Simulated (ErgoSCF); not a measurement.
# InH3Cl− ([InClH3]-): a first try and a second

Wanted: the energy of InH3Cl− ([InClH3]-), PBE0/3-21G.

The results are computed with ErgoSCF 3.8.

5 further runs of the same task are left out: 1 that didn't finish, 4 set aside as unsound or not needed.

## Step 1: The structure to begin with

InH3Cl− has 5 atoms, charge -1, and is taken as a singlet. As SMILES, `[H][In-]([H])([H])[Cl]`. The shape comes from GFN2-xTB, which is rough for such elements, and wasn't checked as a minimum.

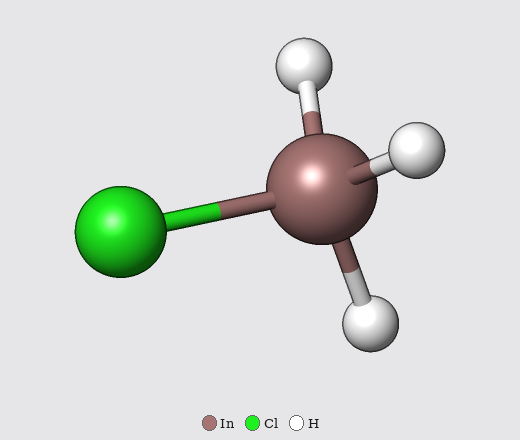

The structure, seen from a chosen angle (indium brown, chlorine green, hydrogen white).

## Step 2: Try one

Contents of geom.xyz:

```xyz
5

In    -0.002150     0.000620    -0.175700
Cl     0.012800    -0.020350     2.163640
H      1.620790     0.013380    -0.670930
H     -0.818090     1.410990    -0.645940
H     -0.813350    -1.404640    -0.671060
```

Contents of ergo.in:

```
set_nthreads("env")
scf.output_mulliken_pop = 1
scf.max_number_of_iterations = 83
tmpdir = "."
basis = "3-21G"
charge = -1
scf.use_diagonalization = 1
molecule "geom.xyz"
run "M06-2X"
```

Launch:

```console
ergo < ergo.in
```

Standard output:

```text
INMA ERGO version 3.8
INMA  output_mulliken_pop := 1
INMA  max_number_of_iterations := 83
INMA  basis := 3-21G
INMA Basis really set to 3-21G
INMA  charge := -1
INMA  use_diagonalization := 1
INMA running M06-2X
ERMA error in dft_setfunc
```

On the terminal:

```text
line 9: RUN failed
line 9: Aborted.
```

Wall time 0.9 s (1 thread of Intel Xeon at 2.50GHz (Skylake/Cascade Lake), shared host); peak memory 0.3 GiB.

## Step 3: Reading the log

The program refused the input.

The log says `ERMA error in dft_setfunc`. What is wrong: the input names a functional that the program doesn't know. To mend it: functional PBE0 in place of M06-2X.

## Step 4: The mended input

geom.xyz is that of step 2.

Contents of run.inp:

```
set_nthreads("env")
molecule "geom.xyz"
scf.use_diagonalization = 1
basis = "3-21G"
charge = -1
tmpdir = "."
scf.max_number_of_iterations = 150
scf.output_mulliken_pop = 1
run "PBE0"
```

Launch:

```console
ergo run.inp
```

Standard output:

```text
[...]
INDF Weighted mixed functional:
[...]
INSC Energy   1 =      -5226.38722779028
[...]
INDE E_LUMO =          0.18752356244
[...]
INSC Energy  15 =      -6176.53433615595  ( diff     -0.000000000003638 )
[...]
RESC CONVERGED after  15 iterations.
RESC FINAL ENERGY:      -6176.53433615595
[...]
INSC SCF: dipole_moment_x [atomic units] =      -0.01040712
INSC SCF: dipole_moment_y [atomic units] =       0.01050987
INSC SCF: dipole_moment_z [atomic units] =      -1.31701458
[...]
```

It took 24 s on 1 thread of Intel Xeon at 2.50GHz (Skylake/Cascade Lake), shared host; peak memory 0.3 GiB.

## Step 5: Summary of results

At PBE0/3-21G:

| quantity | value |
| --- | --- |
| total energy | -6176.53434 Eh |

**Reading.** Relativity is left out although the molecule holds a heavy atom.
